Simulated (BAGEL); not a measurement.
**GeF4 (tetrafluorogermane), step by step**

Aim: a series of 15 runs (PBE0/6-31G*, RI-MP2/6-31G*) of F4Ge. 

The calculation is run with BAGEL 1.2.2.

1 further run of the same task is left out (set aside as unsound or not needed).

### Step 1. The system as given

GeF4: 5 atoms, total charge 0, spin state singlet. SMILES: `[F][Ge]([F])([F])[F]`. One bond was lengthened or shortened from a relaxed shape.

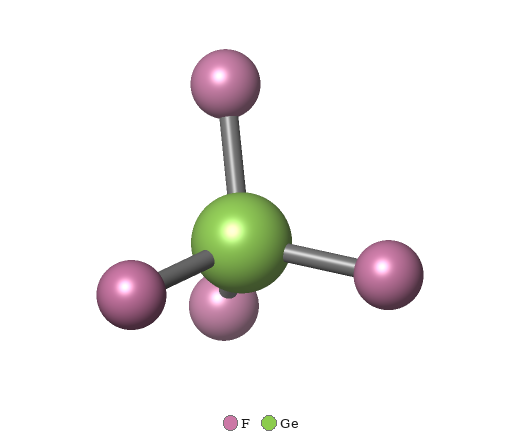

The structure, seen from a chosen angle (fluorine pink, germanium green).

### Step 2. The energy at PBE0/6-31G(d) (density fitting with svp-jkfit, spherical functions) (run 1)

input.json reads:

```json
{ "bagel" : [

{
  "title" : "molecule",
  "basis" : "6-31gs.json",
  "df_basis" : "svp-jkfit",
  "geometry" : [
    { "atom" : "F", "xyz" : [ -1.23185955,  0.03129953,  2.81193515 ] },
    { "atom" : "Ge", "xyz" : [ -0.37301682, -0.14907482, -0.26170439 ] },
    { "atom" : "F", "xyz" : [  2.04237442, -2.21940208, -0.57322574 ] },
    { "atom" : "F", "xyz" : [ -2.48699296, -0.99392035, -1.74484082 ] },
    { "atom" : "F", "xyz" : [  0.55742763,  2.73481732, -1.27898176 ] }
  ]
},
{
  "title" : "ks",
  "xc_func" : "pbe0"
},
{
  "title" : "print",
  "file" : "orbitals.molden",
  "orbitals" : "true"
}

]}
```

The basis set 6-31G* is read from a file made from the Basis Set Exchange's data (not shown).

Launch:

```sh
BAGEL_NUM_THREADS=1 BAGEL input.json > input.out
```

Log:

```text
* using 1 threads per process

  ===============================================================
  ===============================================================

  *** Geometry ***

  { "atom" : "F", "xyz" : [     -1.231860,      0.031300,      2.811935 ] },
  { "atom" : "Ge", "xyz" : [     -0.373017,     -0.149075,     -0.261704 ] },
  { "atom" : "F", "xyz" : [      2.042374,     -2.219402,     -0.573226 ] },
  { "atom" : "F", "xyz" : [     -2.486993,     -0.993920,     -1.744841 ] },
  { "atom" : "F", "xyz" : [      0.557428,      2.734817,     -1.278982 ] },

  Number of auxiliary basis functions:      574

  Since a DF basis is specified, we compute 2- and 3-index integrals:
    o Being stored without compression. Storage requirement is 0.036 GB

  Number of basis functions:       88
  Number of electrons      :       68

    * METHOD: MOLECULE                             0.34

  *** Kohn-Sham DFT ***

    * Removing 8557 points whose weight is below 1.00e-10
    * Grid points: 65973

  === Nuclear Repulsion ===
   473.0941487312

       - DIIS with orbital gradients will be used.

  === KS iteration (pbe0 / 6-31gs.json) ===
      0      -2361.39068914          0.13821554           0.37
      1      -2150.05642195          0.23243633           0.39
      2      -2315.24934683          0.14204204           0.36
      3      -2435.90821242          0.13102857           0.36
      4      -2420.77888321          0.25644182           0.40
      5      -2424.82693693          0.25202070           0.36
      6      -2424.06567735          0.25370652           0.35
      7      -2401.73963825          0.20783773           0.36
      8      -2326.13431759          0.27558812           0.37
      9      -2435.42879263          0.16072522           0.36
     10      -2470.13602559          0.09625566           0.36
     11      -2475.06074402          0.03373985           0.36
     12      -2475.29838261          0.02042975           0.37
     13      -2475.41617965          0.01349881           0.38
     14      -2475.49246405          0.00419081           0.36
     15      -2475.50143276          0.00040254           0.37
     16      -2475.50151927          0.00010663           0.36
     17      -2475.50152219          0.00006472           0.36
     18      -2475.50152421          0.00001746           0.35
     19      -2475.50152429          0.00001247           0.36
     20      -2475.50152437          0.00000209           0.36
     21      -2475.50152438          0.00000073           0.36
     22      -2475.50152438          0.00000014           0.36
     23      -2475.50152438          0.00000004           0.37
     24      -2475.50152438          0.00000003           0.36
     25      -2475.50152438          0.00000001           0.36
    * SCF iteration converged.

    * Permanent dipole moment:
           (    0.268485,     0.107311,     0.188360) a.u.

    * METHOD: KS                                   9.75

    * METHOD: PRINT                                0.02

  ===============================================================
```

Wall time 10 s (1 thread of Arm Neoverse V2, shared host); peak memory 0.34 GiB.

### Step 3. Bond 4-2 at 1.692 A: the energy at RI-MP2/6-31G(d) (density fitting with svp-jkfit, spherical functions) (run 2)

mp2.json reads:

```json
{ "bagel" : [

{
  "title" : "molecule",
  "basis" : "6-31gs.json",
  "df_basis" : "svp-jkfit",
  "geometry" : [
    { "atom" : "F", "xyz" : [ -0.85884840,  0.18037247,  3.07363576 ] },
    { "atom" : "Ge", "xyz" : [ -0.00000567, -0.00000189, -0.00000378 ] },
    { "atom" : "F", "xyz" : [  2.41538557, -2.07032914, -0.31152513 ] },
    { "atom" : "F", "xyz" : [ -2.48699296, -0.99392035, -1.74484082 ] },
    { "atom" : "F", "xyz" : [  0.93043878,  2.88389025, -1.01728115 ] }
  ]
},
{ "title" : "hf", "charge" : 0 },
{ "title" : "mp2", "charge" : 0, "ncore" : 13 }

]}
```

The basis set 6-31G* is read from a file made from the Basis Set Exchange's data (not shown).

Launch:

```sh
BAGEL_NUM_THREADS=1 BAGEL mp2.json > mp2.out
```

Log:

```text
* using 1 threads per process

  ===============================================================
  ===============================================================

  *** Geometry ***

  { "atom" : "F", "xyz" : [     -0.858848,      0.180372,      3.073636 ] },
  { "atom" : "Ge", "xyz" : [     -0.000006,     -0.000002,     -0.000004 ] },
  { "atom" : "F", "xyz" : [      2.415386,     -2.070329,     -0.311525 ] },
  { "atom" : "F", "xyz" : [     -2.486993,     -0.993920,     -1.744841 ] },
  { "atom" : "F", "xyz" : [      0.930439,      2.883890,     -1.017281 ] },

  Number of auxiliary basis functions:      574

  Since a DF basis is specified, we compute 2- and 3-index integrals:
    o Being stored without compression. Storage requirement is 0.036 GB

  Number of basis functions:       88
  Number of electrons      :       68

    * METHOD: MOLECULE                             0.32

  *** RHF ***

  === Nuclear Repulsion ===
   453.5043954925

      * DIIS with orbital gradients will be used.

  === RHF iteration (6-31gs.json) ===
      0      -2472.62710640          0.02491295           0.12
      1      -2472.82993965          0.01666860           0.14
      2      -2472.97179295          0.00084725           0.12
      3      -2472.97216628          0.00031480           0.16
      4      -2472.97222595          0.00004166           0.12
      5      -2472.97222834          0.00001250           0.11
      6      -2472.97222856          0.00000288           0.11
      7      -2472.97222858          0.00000039           0.11
      8      -2472.97222858          0.00000015           0.11
      9      -2472.97222858          0.00000002           0.11
     10      -2472.97222858          0.00000000           0.11
    * SCF iteration converged.

    * Permanent dipole moment:
           (    0.000003,     0.000011,     0.000001) a.u.

    * METHOD: HF                                   1.58

  *** RHF ***

  === Nuclear Repulsion ===
   453.5043954925

      * DIIS with orbital gradients will be used.

  === RHF iteration (6-31gs.json) ===
      0      -2472.97222858          0.00000000           0.11
    * SCF iteration converged.

    * Permanent dipole moment:
           (    0.000003,     0.000011,     0.000001) a.u.

  === DF-MP2 calculation ===

    * freezing 13 orbitals
    * 3-index integral transformation done
    * assembly done

      MP2 correlation energy:   -0.9400874059      0.11

      MP2 total energy:       -2473.9123159816

    * METHOD: MP2                                  0.35

  ===============================================================
```

Run time: 2.5 s. Hardware: 1 thread of Arm Neoverse V2, shared host; peak memory 0.15 GiB.

Runs 3 to 14 aren't shown in full; the table further down has their settings and results.

### Step 4. Bond 4-2 at 4.736 A: a single-point energy at PBE0/6-31G(d) (density fitting with svp-jkfit, spherical functions) (run 15)

calc.json reads:

```json
{ "bagel": [

{
  "title": "molecule",
  "basis": "6-31gs.json",
  "df_basis": "svp-jkfit",
  "angstrom": false,
  "geometry": [
    { "atom": "F", "xyz": [     3.61772760,     1.96942343,     6.21434168 ] },
    { "atom": "Ge", "xyz": [     4.47657033,     1.78904908,     3.14070214 ] },
    { "atom": "F", "xyz": [     6.89196157,    -0.28127817,     2.82918079 ] },
    { "atom": "F", "xyz": [    -2.48699296,    -0.99392035,    -1.74484082 ] },
    { "atom": "F", "xyz": [     5.40701478,     4.67294122,     2.12342478 ] }
  ]
},

{
  "title": "ks",
  "xc_func": "pbe0"
},

{
  "title": "print",
  "file": "orbitals.molden",
  "orbitals": true
}

]}
```

The basis set 6-31G* is read from a file made from the Basis Set Exchange's data (not shown).

Launch:

```sh
BAGEL_NUM_THREADS=1 BAGEL calc.json > calc.out
```

Log:

```text
* using 1 threads per process

  ===============================================================
  ===============================================================

  *** Geometry ***

  { "atom" : "F", "xyz" : [      3.617728,      1.969423,      6.214342 ] },
  { "atom" : "Ge", "xyz" : [      4.476570,      1.789049,      3.140702 ] },
  { "atom" : "F", "xyz" : [      6.891962,     -0.281278,      2.829181 ] },
  { "atom" : "F", "xyz" : [     -2.486993,     -0.993920,     -1.744841 ] },
  { "atom" : "F", "xyz" : [      5.407015,      4.672941,      2.123425 ] },

  Number of auxiliary basis functions:      574

  Since a DF basis is specified, we compute 2- and 3-index integrals:
    o Being stored without compression. Storage requirement is 0.036 GB

  Number of basis functions:       88
  Number of electrons      :       68

    * METHOD: MOLECULE                             0.29

  *** Kohn-Sham DFT ***

    * Removing 6495 points whose weight is below 1.00e-10
    * Grid points: 68035

  === Nuclear Repulsion ===
   372.2632144112

       - DIIS with orbital gradients will be used.

  === KS iteration (pbe0 / 6-31gs.json) ===
      0      -2355.80229045          0.13369875           0.33
      1      -2070.02739898          0.21897641           0.32
      2      -2341.17349606          0.17131799           0.31
      3      -2435.78138673          0.13047007           0.30
      4      -2472.08704400          0.06853959           0.31
      5      -2461.10876560          0.04689962           0.34
      6      -2473.84869331          0.03718290           0.30
      7      -2474.01468249          0.03673289           0.31
      8      -2473.69948674          0.04461845           0.30
      9      -2474.12748252          0.03436478           0.31
     10      -2474.21703991          0.03444499           0.32
     11      -2462.08022493          0.03305973           0.30
     12      -2473.67979268          0.03944876           0.31
     13      -2474.08406640          0.03505548           0.30
     14      -2474.01338050          0.03539079           0.30
     15      -2474.03617317          0.03611255           0.31
[... 76 lines of this table left out ...]
     92      -2475.07338924          0.00920825           0.29
     93      -2475.06937510          0.00941980           0.29
     94      -2475.06515547          0.00966156           0.28
     95      -2474.56559396          0.01424322           0.28
     96      -2474.56117501          0.01441568           0.29
     97      -2474.55235752          0.01469622           0.29
     98      -2475.03435830          0.01133984           0.29
     99      -2475.06286136          0.00985527           0.29
    * Max iteration reached in SCF.

    * Permanent dipole moment:
           (   -5.915807,    -2.495059,    -4.244138) a.u.

    * METHOD: KS                                  32.20

    * METHOD: PRINT                                0.02

  ===============================================================
```

Run time: 33 s. Hardware: 1 thread of Arm Neoverse V2, shared host; peak memory 0.35 GiB.

The run stopped without converging.

### Step 5. All runs side by side

```
run                                                                level  frozen core orbitals              partner    energy (Eh)  wall time
  1    PBE0/6-31G* (density fitting with svp-jkfit, spherical functions)                     –  bond 4-2 at 1.438 A   -2475.501524       10 s
  2  RI-MP2/6-31G* (density fitting with svp-jkfit, spherical functions)                    13  bond 4-2 at 1.692 A   -2473.912316      2.5 s
  3    PBE0/6-31G* (density fitting with svp-jkfit, spherical functions)                     –  bond 4-2 at 1.692 A   -2475.573108      9.6 s
  4  RI-MP2/6-31G* (density fitting with svp-jkfit, spherical functions)                    13  bond 4-2 at 1.945 A   -2473.887238      2.6 s
  5    PBE0/6-31G* (density fitting with svp-jkfit, spherical functions)                     –  bond 4-2 at 1.945 A   -2475.547739      8.1 s
  6  RI-MP2/6-31G* (density fitting with svp-jkfit, spherical functions)                    13  bond 4-2 at 2.284 A   -2473.821179      3.6 s
  7    PBE0/6-31G* (density fitting with svp-jkfit, spherical functions)                     –  bond 4-2 at 2.284 A   -2475.484389        9 s
  8  RI-MP2/6-31G* (density fitting with svp-jkfit, spherical functions)                    13  bond 4-2 at 2.706 A   -2473.748605      3.3 s
  9    PBE0/6-31G* (density fitting with svp-jkfit, spherical functions)                     –  bond 4-2 at 2.706 A   -2475.415016       11 s
 10  RI-MP2/6-31G* (density fitting with svp-jkfit, spherical functions)                    13  bond 4-2 at 3.214 A   -2473.694458      3.3 s
 11    PBE0/6-31G* (density fitting with svp-jkfit, spherical functions)                     –  bond 4-2 at 3.214 A   -2475.358994       13 s
 12  RI-MP2/6-31G* (density fitting with svp-jkfit, spherical functions)                    13  bond 4-2 at 3.890 A   -2473.673225      3.6 s
 13    PBE0/6-31G* (density fitting with svp-jkfit, spherical functions)                     –  bond 4-2 at 3.890 A  not converged       32 s
 14  RI-MP2/6-31G* (density fitting with svp-jkfit, spherical functions)                    13  bond 4-2 at 4.736 A   -2473.702839      7.8 s
 15    PBE0/6-31G* (density fitting with svp-jkfit, spherical functions)                     –  bond 4-2 at 4.736 A  not converged       33 s
```

### Step 6. Results

```
                                                                 quantity           value
                                bond 4-2 at 4.736 A, run 14: total energy  -2473.70284 Eh
bond 4-2 at 4.736 A, run 14: correlation energy (13 core orbitals frozen)     -1108.2 mEh
```

In runs 10, 11, 12, 14 a closed-shell determinant meets a far-stretched bond, which it describes badly. All runs together took 2.5 min, the longest 33 s. 2 of the 15 runs did not end normally.
